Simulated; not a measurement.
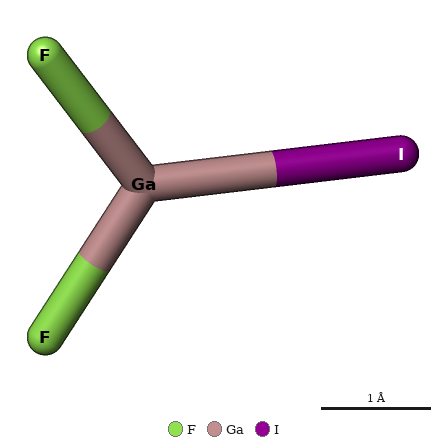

The picture shows the input geometry.

Input file:

```yaml
crystal:
  periodic: [false, false, false]
  atoms:
    - {symbol: F, position_ang: [-0.743787, -0.500159, 1.570179]}
    - {symbol: Ga, position_ang: [0.075745, -0.087809, 0.098315]}
    - {symbol: F, position_ang: [1.716675, -0.640667, -0.000425]}
    - {symbol: I, position_ang: [-0.993035, 1.168334, -1.688369]}
basis:
  gaussian: {orbitals: def2-SVP}
hamiltonian: {xc: {name: PBE}, dispersion: d3bjatm}
md: {timestep: 1 fs, n_steps: 50, ensemble: nvt_nose_hoover, temperature: 500, initial_velocities: maxwell_boltzmann, seed: 839}
```

It was started with:

```sh
dft run in.yaml --threads 4 --pin off --events-out ev --progress --plain --max-ram 10444MiB
```

Result (its end):

```
mean field -65891.74476837 eV, -2421.4769572087 hartree, gradient 2.9e-5 eV, S^2 0.000000; 0 other end points of the search recorded, 0 dependent functions left out
the calculation of the forces begins
reference -65891.74480363 eV, -2421.4769585045 hartree; 37, 37 occupied and 49, 49 virtual orbitals, 967 factors
md step    48: t =    48.00 fs  T =   478.0 K  F+E_penalty+E_count = -65891.81193383 eV  E_kin = 0.123565 eV  conserved = -65891.69587148 eV  (26 SCF iters)
these checks for a lower state are left out or cut short: starts, cluster_reference, orbital_swaps, neighbouring_geometries, increment
967 factors; their error is unknown
mean field -65891.73520374 eV, -2421.4766057150 hartree, gradient 2.9e-5 eV, S^2 0.000000; 0 other end points of the search recorded, 0 dependent functions left out
the calculation of the forces begins
reference -65891.73523900 eV, -2421.4766070111 hartree; 37, 37 occupied and 49, 49 virtual orbitals, 967 factors
md step    49: t =    49.00 fs  T =   443.0 K  F+E_penalty+E_count = -65891.80237777 eV  E_kin = 0.114531 eV  conserved = -65891.69583583 eV  (26 SCF iters)
these checks for a lower state are left out or cut short: starts, cluster_reference, orbital_swaps, neighbouring_geometries, increment
967 factors; their error is unknown
mean field -65891.72185184 eV, -2421.4761150419 hartree, gradient 2.9e-5 eV, S^2 0.000000; 0 other end points of the search recorded, 0 dependent functions left out
the calculation of the forces begins
reference -65891.72188711 eV, -2421.4761163381 hartree; 37, 37 occupied and 49, 49 virtual orbitals, 967 factors
967 factors; their error is unknown
mean field -65891.72185184 eV, -2421.4761150419 hartree, gradient 2.9e-5 eV, S^2 0.000000; 1 other end points of the search recorded, 0 dependent functions left out
the calculation of the forces begins
reference -65891.72188711 eV, -2421.4761163381 hartree; 37, 37 occupied and 49, 49 virtual orbitals, 967 factors
md step    50: t =    50.00 fs  T =   393.4 K  F+E_penalty+E_count = -65891.78903082 eV  E_kin = 0.101692 eV  conserved = -65891.69577499 eV  (26 SCF iters)
Total energy: -65891.78906610 eV, -2421.4785851203 hartree
Atom 0 at    -0.731346    -0.577795     1.573978 Å, force    -0.629511    -0.307342     1.161367 eV/Å
Atom 1 at     0.084274    -0.066334     0.161372 Å, force     0.596446     0.304524    -1.606872 eV/Å
Atom 2 at     1.720493    -0.688288    -0.054360 Å, force    -0.121618     0.125724     0.101820 eV/Å
Atom 3 at    -1.000155     1.175287    -1.715508 Å, force     0.154683    -0.122906     0.343685 eV/Å
Dipole moment:    -0.160803     0.235674    -0.169300 e Å
```

Self-consistency was reached.

The run behind this (4 atoms in its input) took 31 s of wall time on 4 threads of Arm Neoverse V2. The host was shared, and the program was a development build.
